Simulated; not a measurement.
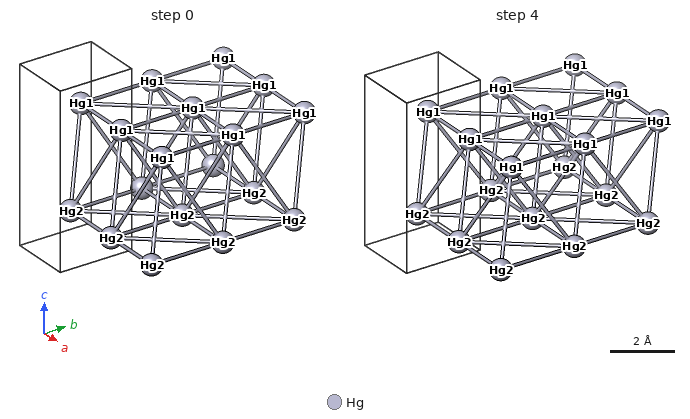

The structure of solid Hg (built on the hcp type) before (left) and after (right) a relaxation, at one scale.

Style: ball-and-stick. Shown: the cell of the calculation, repeated 3 × 3 × 1 with one cell outlined, slightly off an axis.

Level of theory: DFT PBE, spin-orbit coupling, plane waves, PAW. Set-up: plane-wave cutoff 600 eV; k-point mesh 14 × 14 × 8; occupations gaussian; smearing width 0.05 eV; spin-orbit; cell relaxed at fixed volume; force threshold 0.02 eV/Å; at most 40 steps.

Describe what moved and what it gained.

The energy falls by 2.8 meV per atom in 3 accepted moves (4 points after the start). All forces vanish by symmetry, so only the cell relaxes. Pressure: −0.79 GPa at the start and −0.80 GPa at the end. At 1 point the geometry stayed and the basis and grid were re-selected for the new cell (energy shift of less than 0.05 meV per atom at most each time). No atom moves by more than 0.005 Å relative to the cell. The drawn cell changes at constant volume: a = b 3.584 → 3.699 Å (+3.2 %), c 5.940 → 5.577 Å (−6.1 %). Some distances before and after: Hg1–Hg1 3.584 → 3.699 Å, Hg1–Hg2 3.620 → 3.512 Å. The space group stays P6_3/mmc (No. 194).

Timing: the PBE fixed-volume relaxation with spin-orbit coupling behind this (2 atoms in its input) took 4.5 min of wall time on 4 threads (processor not recorded). The program was a development build.
